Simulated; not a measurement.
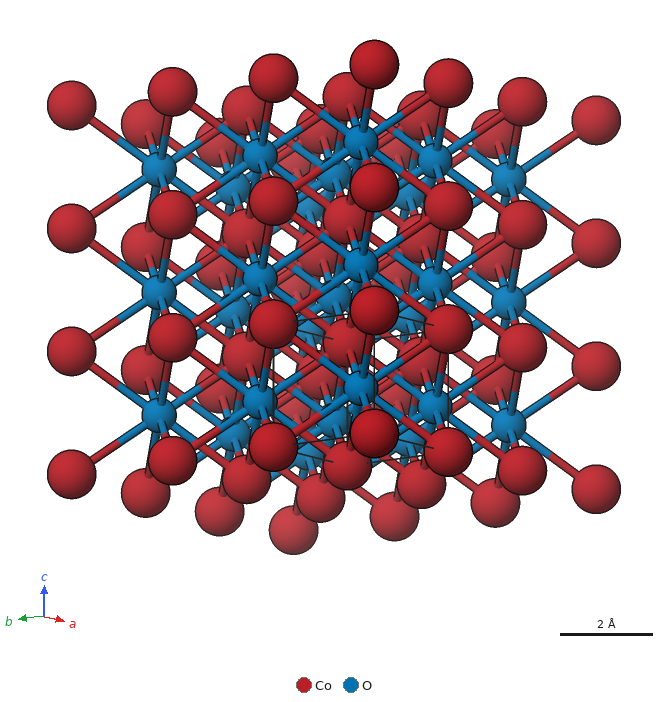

Fig. 1: The structure as given in the input (ball-and-stick view of the cell of the calculation, repeated 3 × 3 × 3, seen at an oblique angle).

# Single-point calculation of CoO

System: CoO (Pm-3m, 2 atoms in the cell).
Method: DFT PBE+U, scalar-relativistic, plane waves, PAW, Ueff = 3.32 eV on Co d, no spin polarisation.

The structure was built on a prototype by a generator; it need not be a known phase. It belongs to a series of runs on one base structure; here: volume nm: 1.1 V/V0.

## Input
```yaml
crystal:
  lattice:
    - [2.7471568069, 0.0, 0.0]
    - [0.0, 2.7471568069, 0.0]
    - [0.0, 0.0, 2.7471568069]
  atoms:
    - { symbol: Co, position: [0.0, 0.0, 0.0] }
    - { symbol: O, position: [0.5, 0.5, 0.5] }
basis:
  ecutwfc: 420
kpoints:
  mp_grid: { grid: [10, 10, 10] }
hamiltonian:
  xc: pbe
  hubbard: { sites: [{ species: Co, l: d, u_eff: 3.32 }] }
scf:
  occupations: { method: gaussian, width: 0.02 }
output:
  forces: true
  stress: true
  eigenvalues: true
  write_density: true
  write_potential: true
  elf: true
  volumetric_format: npy
```

Run as:
```bash
dft run input.yaml --threads 1 --pin off --max-ram 2560MiB --backend cpu --events-out ev --progress --plain --runs-dir out
```

## What the program printed
```
Co: projections on atomic orbitals take those of the free atom [Ne] 3s2 3p6 3d7 4s2, of charge +0.00 (hamiltonian.pseudopotentials.projection_atoms); the dataset's partial waves leave at most 1.4e-6 of an orbital's norm unspanned inside its sphere
O: projections on atomic orbitals take those of the free atom [He] 2s2 2p4, of charge +0.00 (hamiltonian.pseudopotentials.projection_atoms); the dataset's partial waves leave at most 1.9e-8 of an orbital's norm unspanned inside its sphere
Engine: dft, x86_64-unknown-linux-gnu
Pseudopotentials: kind: paw
Pseudopotential: Co, paw, valence charge 17, recommended cutoff 420 eV (normal), Co.paw
Pseudopotential: O, paw, valence charge 6, recommended cutoff 420 eV (normal), O.paw
Functional definition: PBE
  parameter kappa = 0.804
  parameter beta = 0.06672455060314922
  exchange = pbe_x(kappa = kappa, mu = beta*pi^2/3)
  correlation = pbe_c(beta = beta)
Crystal: 2 atoms, lattice volume = 20.732 Å³
Basis set: ecut = 420 eV, 437 PW (Γ), exchange–correlation on 40×40×40 points (8 copies of the dense FFT grid, shifted against one another)
Bands: 16, of which v1, the nominal top of the filled ones, is band 12 counted from 1 (11 counted from 0)
Symmetry: 48 space group operations
Space group: Pm-3m (ITA 221), of the structure as read, at distance tolerance 2.7e-5 Å
k-points: 56 of 1000
Non-local potential: Co, projectors of the file, l = 0: 3, l = 1: 2, l = 2: 3, l = 3: 1
Non-local potential: O, projectors of the file, l = 0: 2, l = 1: 2, l = 2: 1
PAW form: soft (Blöchl's): semilocal exchange-correlation on the pseudo side does not see the compensation charge
PAW one-centre angular grid: Co, 590 points (default); XC on 64 Gauss nodes
PAW one-centre angular grid: O, 110 points (default); XC on 64 Gauss nodes
Initial density: superposition of atomic densities (chi_scale 0.1, normalization cell, long waves kept (reshape's long-wave potential 0.00 eV rms))
Initial wavefunctions: pseudopotential atomic-orbital guess
Functional: x = pbe(κ = 0.804, μ = 0.2195149727645171), c = pbe(β = 0.06672455060314922)
SCF iter   1: F=—  HF=-5696.896470 eV  |F-HF|=—  |Δ(HF+E_count)|=         —  Δρ=7.16e-1  dr2=9.53e1  ethr=3.10e-3  ⟨swp⟩=5.0  Hψ=3995  notcnv=0
preconditioner: auto → none  [insulator: Δε(μ)=0.026 eV  Ē_g=12.108 eV  σ=0.020 eV  W_gap=0.64  n_scr=6 (ndim 8)  ℏωp=31.6 eV  f_vac=0.000  D(μ)=2.92/eV (n_scr^D=32)  ε∞_Penn≈7.8]
SCF iter   2: F=—  HF=-5773.398623 eV  |F-HF|=—  |Δ(HF+E_count)|=    7.65e1  Δρ=1.75e0  dr2=4.68e2  ethr=3.10e-3  ⟨swp⟩=5.2  Hψ=3504  notcnv=0  defer=33  recentre
SCF iter   3: F=—  HF=-5690.234130 eV  |F-HF|=—  |Δ(HF+E_count)|=    8.32e1  Δρ=3.20e-1  dr2=1.83e1  ethr=3.10e-3  ⟨swp⟩=4.0  Hψ=3153  notcnv=0  defer=31
SCF iter   4: F=—  HF=-5688.553998 eV  |F-HF|=—  |Δ(HF+E_count)|=    1.68e0  Δρ=2.13e-1  dr2=8.02e0  ethr=3.10e-3  ⟨swp⟩=2.8  Hψ=1788  notcnv=0  defer=23
SCF iter   5: F=—  HF=-5687.641312 eV  |F-HF|=—  |Δ(HF+E_count)|=   9.13e-1  Δρ=5.07e-2  dr2=4.37e-1  ethr=3.10e-3  ⟨swp⟩=3.1  Hψ=2064  notcnv=0  defer=24
SCF iter   6: F=—  HF=-5687.840498 eV  |F-HF|=—  |Δ(HF+E_count)|=   1.99e-1  Δρ=7.89e-2  dr2=1.28e0  ethr=1.90e-3  ⟨swp⟩=2.0  Hψ=1515  notcnv=0  defer=34  recentre
SCF iter   7: F=—  HF=-5687.772522 eV  |F-HF|=—  |Δ(HF+E_count)|=   6.80e-2  Δρ=4.45e-2  dr2=3.99e-1  ethr=1.90e-3  ⟨swp⟩=2.1  Hψ=1244  notcnv=0  defer=23
SCF iter   8: F=—  HF=-5687.748645 eV  |F-HF|=—  |Δ(HF+E_count)|=   2.39e-2  Δρ=2.15e-2  dr2=9.64e-2  ethr=1.74e-3  ⟨swp⟩=1.4  Hψ=1163  notcnv=0  defer=16
SCF iter   9: F=—  HF=-5687.744208 eV  |F-HF|=—  |Δ(HF+E_count)|=   4.44e-3  Δρ=6.38e-3  dr2=8.69e-3  ethr=4.19e-4  ⟨swp⟩=1.9  Hψ=1008  notcnv=0  defer=29
SCF iter  10: F=—  HF=-5687.743925 eV  |F-HF|=—  |Δ(HF+E_count)|=   2.83e-4  Δρ=4.56e-3  dr2=3.61e-3  ethr=3.78e-5  ⟨swp⟩=2.0  Hψ=1246  notcnv=0  defer=29
SCF iter  11: F=—  HF=-5687.743688 eV  |F-HF|=—  |Δ(HF+E_count)|=   2.37e-4  Δρ=1.40e-3  dr2=3.72e-4  ethr=1.57e-5  ⟨swp⟩=1.9  Hψ=991  notcnv=0  defer=29
SCF iter  12: F=—  HF=-5687.743652 eV  |F-HF|=—  |Δ(HF+E_count)|=   3.62e-5  Δρ=3.05e-4  dr2=1.41e-5  ethr=1.62e-6  ⟨swp⟩=1.0  Hψ=967  notcnv=0  defer=29
SCF iter  13: F=—  HF=-5687.743648 eV  |F-HF|=—  |Δ(HF+E_count)|=   3.40e-6  Δρ=2.23e-5  dr2=7.49e-8  ethr=4.35e-10  ⟨swp⟩=9.2  Hψ=6288  notcnv=0
SCF iter  14: F=-5687.743648 eV  HF=-5687.743648 eV  |F-HF|=6.54e-10  |Δ(HF+E_count)|=   2.09e-9  Δρ=2.38e-6  dr2=7.81e-10  ethr=3.25e-10  ⟨swp⟩=5.7  Hψ=4588  notcnv=0
SCF 1 converged in 14 iterations: F = -5687.743648 eV  dr2 = 7.81e-10
  greatest PAW one-centre occupation: 1.002 electrons in one spin orbital (limit 2), on the Co atom at site 0 (counted from 0), in its partial waves of l = 1
```

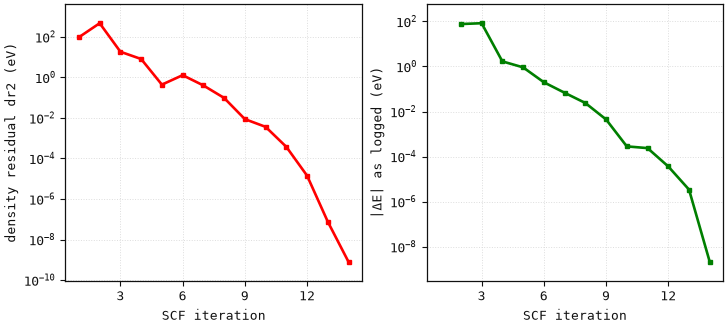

Fig. 2: Convergence of the self-consistent field: density residual dr2 and size of the energy change against the SCF iteration. The residual falls unevenly and jumps up by a factor of two or more 2 times on the way down.

```
SCF converged after 14 iterations
Free energy (F): -5687.743648 eV
Harris-Foulkes:  -5687.743648 eV  (|F-HF|=6.54e-10)
Internal energy: -5687.743261 eV  (E = F + TS)
E sigma→0 (E₀):  -5687.743455 eV
Entropy (-TS):   -0.000387 eV (-0.194 meV/atom)
Fermi energy:    11.672171 eV
--- Per-component energies (eV) ---
  E_band       = -330.902755
  E_kinetic    = 614.352548
  E_local      = -3511.756741  (includes V_loc(G=0)·N_el)
  E_nonlocal   = 516.629011
  E_hartree    = 1440.810557
  E_xc         = -226.934695
  E_vxc        = -291.476458  (∫ρ·V_xc dr)
  E_hubbard    = 2.474614  (on-site DFT+U / exact-exchange correction)
  E_vhub       = -7.820155  (the Hubbard potential's part of the band-sum identity)
  E_paw        = -1677.845416  (= ΣΔE_a)
  E_vpaw       = -532.455987  (= ΣTr[D̂ρ^β])
  E_aug_tail   = 0.002293  (compensation charges beyond the density's cutoff)
  E_ewald      = -2845.475431
  E_smearing   = -0.000387  (= −TS)
  E_closure    = 0.000000  (closes the sum)
  Σ components = -5687.743648   (vs F -5687.743648, Δ=0.00e0)
--- Forces (eV/Å), atoms counted from 1 ---
  atom   1  Co    -0.00000000     0.00000000     0.00000000
  atom   2  O      0.00000000    -0.00000000     0.00000000
  max |Σ_I F_I| component: 7.43e-30 eV/Å
--- Stress (GPa, compression-positive) ---
      -28.304324       0.000000       0.000000
        0.000000     -28.304324      -0.000000
        0.000000       0.000000     -28.304324
  P = ⅓ Tr σ = -28.3043 GPa (-283.043 kbar)
--- Band table (eV; the first three rows and the last of 56) ---
  k-point 0: bands = ["-82.1664", "-45.4688", "-45.4688", "-45.4688", "-7.3199", "8.5979", "8.5979", "9.4345", "9.4345", "9.4345", "11.6268", "11.6268", "11.6268", "12.2945", "27.1296", "27.1296"]
  k-point 1: bands = ["-82.1658", "-45.4747", "-45.4683", "-45.4683", "-7.2459", "8.1267", "8.6267", "9.3533", "9.3533", "9.3794", "11.6334", "11.7285", "11.7285", "12.9161", "26.2266", "27.1907"]
  k-point 2: bands = ["-82.1646", "-45.4901", "-45.4671", "-45.4671", "-7.0440", "6.9422", "8.7030", "9.1617", "9.1617", "9.7148", "11.6508", "11.9741", "11.9741", "14.0768", "24.4371", "27.3727"]
  k-point 55: bands = ["-82.1514", "-45.5171", "-45.5171", "-45.5171", "-5.3061", "6.2801", "6.2801", "6.2801", "11.0671", "11.0671", "12.8027", "12.8027", "12.8027", "18.9413", "18.9413", "18.9413"]
Occupation matrices written to [file]
```

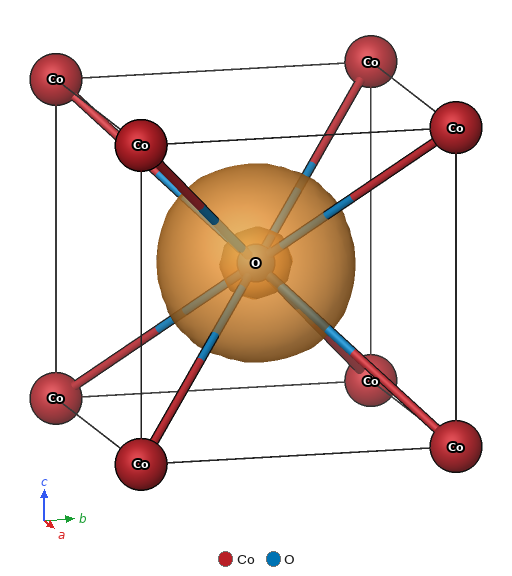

Fig. 3: Isosurface of the electron localisation function at 0.65 (orange), seen slightly off an axis. Only the valence region is drawn (cores and ρ < 0.01 e/Å³ removed). Sticks mark near contacts. The outline is the cell set on symmetry axes. Along the contacts the grid gives the following. Co–O (2.38 Å): the ELF is about 0.15 at the midpoint (no shared pair; the contact is polar). In a PAW calculation such maps are meaningful between the atoms, not at the nuclei.

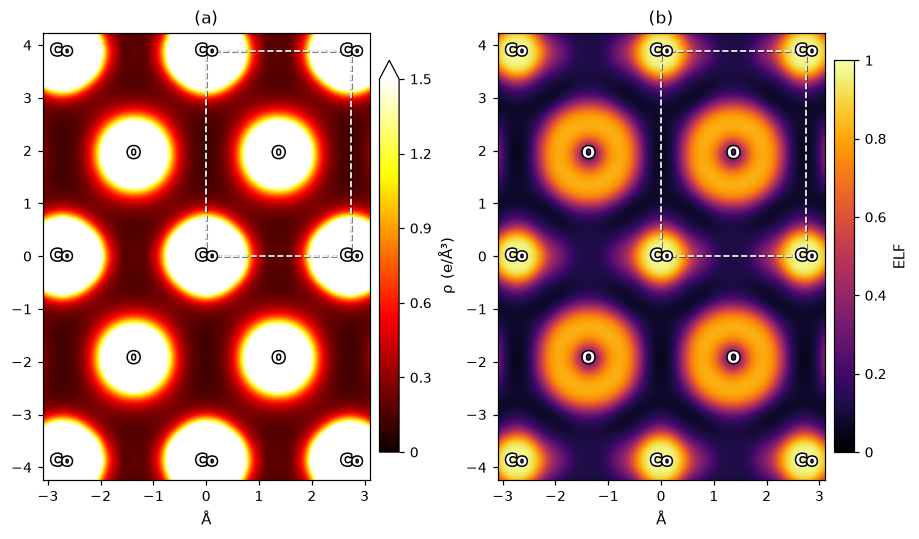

Fig. 4: (a) valence pseudo-density; (b) electron localisation function on the (110) plane of the conventional cell. Atoms in the plane: Co and O. Co–O (2.38 Å): ρ is about 0.26 e/Å³ halfway; the ELF is about 0.15 at the midpoint (no shared pair; the contact is polar). Away from the nuclei the density in this plane falls to 0.13 e/Å³ at its lowest. The strong features right at Co lie inside the PAW spheres (semicore, d or f shells) and say nothing about bonding.

## Key numbers

| quantity | value |
| --- | --- |
| outcome | converged |
| space group (tolerance 0.01 Å) | Pm-3m (221) |
| electrons treated | 23 |
| free energy | −5687.7436 eV |
| Fermi energy | 11.672 eV |
| gap on the k-point mesh | none (metallic) |
| pressure | −28.30 GPa |
| largest force (length of the vector) | under 0.001 eV/Å |
| hardware | 1 thread of AMD EPYC (Zen 5), 64 GiB of memory available, shared host |
| wall time | 1.4 s |
| peak memory | 0.35 GiB |

The run has no spin polarisation, so a magnetic state may lie lower. The cell is under a tension of 28 GPa at this level, so it is not at its equilibrium volume.
